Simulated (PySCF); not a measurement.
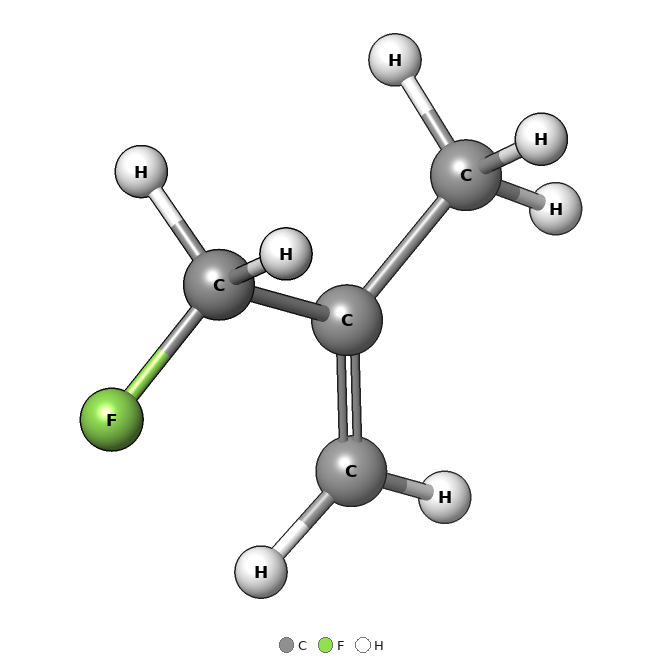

The computed structure is the end point of a PBE0-D3(BJ)/def2-SVP optimisation. No frequency run is at hand to confirm it as a minimum.

Identify the structure.

The molecule is C4H7F. As SMILES it reads `C=C(C)CF`. It has no ring. Among its groups: alkene, C–F bond. Coordination: 2 C trigonal planar; 2 C tetrahedral.

The PBE0-D3(BJ)/def2-SVP geometry optimisation behind this (12 atoms in its input) took 38 s of wall time on one thread of Arm Neoverse V1, with a peak memory of 0.42 GiB. The host was shared with other jobs, which can slow a run.
